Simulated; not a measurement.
# ZrSiRu: from a guess to a relaxed structure

Aim: relax a trial structure of ZrSiRu and see where it ends.

Method: DFT PBE, scalar-relativistic, plane waves, PAW.

### Step 1. The structure to begin with

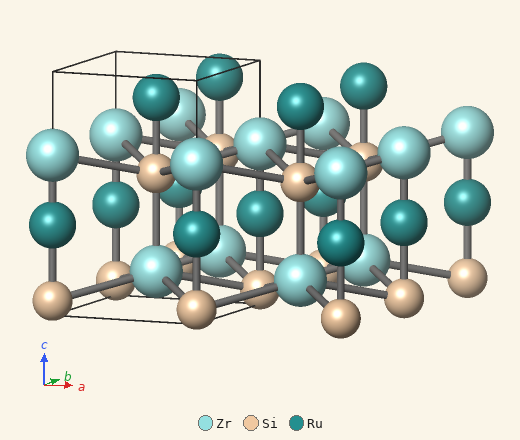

The starting structure, seen slightly off an axis (zirconium light teal, silicon light orange, ruthenium teal). 2×2×1 cells are drawn. Atoms on the faces are drawn again on the opposite ones. The cell drawn here is the conventional one.

As a file:

```
Zr Si Ru
1.0
    -1.99944    1.99944    3.12592
     1.99944   -1.99944    3.12592
     1.99944    1.99944   -3.12592
Zr Si Ru
1 1 1
Cartesian
  0.0000 0.0000 4.1099
  0.0000 0.0000 0.3766
  0.0000 0.0000 2.3190
```

A structure generator made this guess: random cell by space group and Wyckoff sites (I4mm, No. 107). Its size is a rough estimate.

### Step 2. Probe: one point on a coarse mesh

File input.yaml:

```yaml
crystal:
  lattice:
    - [-1.99944394, 1.99944394, 3.12591765]
    - [1.99944394, -1.99944394, 3.12591765]
    - [1.99944394, 1.99944394, -3.12591765]
  atoms:
    - { symbol: Zr, position: [0.65739508, 0.65739508, 0.0] }
    - { symbol: Si, position: [0.06023442, 0.06023442, 0.0] }
    - { symbol: Ru, position: [0.3709293, 0.3709293, 0.0] }
basis:
  ecutwfc: 420
kpoints:
  mp_grid: { grid: [6, 6, 6] }
hamiltonian:
  xc: pbe
scf:
  occupations: { method: gaussian, width: 0.1 }
  lower_state_search: "off"
output:
  forces: true
  stress: true
  eigenvalues: true
```

Launch:

```sh
dft run input.yaml --threads 1 --pin off --max-ram 2560MiB --backend cpu --events-out ev --progress --plain --runs-dir out
```

The program printed (excerpt; [...] marks lines left out):

```text
Warning: RAYON_NUM_THREADS=1 ignored (pool sized by the plan → 1); use --threads N
[...]
Pseudopotentials: kind: paw
Pseudopotential: Zr, paw, valence charge 12, recommended cutoff 420 eV (normal), Zr.paw
Pseudopotential: Si, paw, valence charge 4, recommended cutoff 420 eV (normal), Si.paw
Pseudopotential: Ru, paw, valence charge 16, recommended cutoff 420 eV (normal), Ru.paw
Functional definition: PBE
[...]
Crystal: 3 atoms, lattice volume = 49.987 Å³
Basis set: ecut = 420 eV, 943 PW (Γ), exchange–correlation on 60×60×60 points (8 copies of the dense FFT grid, shifted against one another)
Bands: 20, of which v1, the nominal top of the filled ones, is band 16 counted from 1 (15 counted from 0)
Symmetry: 8 space group operations
[...]
E sigma→0 (E₀):  -10691.818703 eV
Entropy (-TS):   -0.009854 eV (-3.285 meV/atom)
Fermi energy:    15.593915 eV
[...]
--- Forces (eV/Å), atoms counted from 1 ---
  atom   1  Zr     0.00000000    -0.00000000    21.11377243
  atom   2  Si     0.00000000     0.00000000    -8.56047406
  atom   3  Ru    -0.00000000     0.00000000   -12.55338113
[...]
--- Stress (GPa, compression-positive) ---
        1.924765       0.000000       0.000000
        0.000000       1.924765       0.000000
        0.000000      -0.000000     214.387364
  P = ⅓ Tr σ = 72.7456 GPa (727.456 kbar)
--- Band table (eV; the first three rows and the last of 30) ---
  k-point 0: bands = ["-57.5025", "-34.2050", "-28.2969", "-27.0430", "-27.0430", "-11.0637", "-11.0637", "-10.9447", "5.9605", "10.5154", "10.5154", "11.0552", "12.5764", "13.2974", "14.9406", "15.3065", "16.9711", "16.9711", "18.3773", "18.3773"]
[...]
```

It took 4.9 s on 1 thread of Intel Xeon Platinum 8259CL at 2.50GHz (Skylake/Cascade Lake), shared host; peak memory 0.41 GiB.

From the probe: pressure 72.7 GPa, largest force 21.11 eV/Å, gap on this mesh none (metal). A cheap, loose relaxation comes first.

(Part 1 of 4 ends here.)
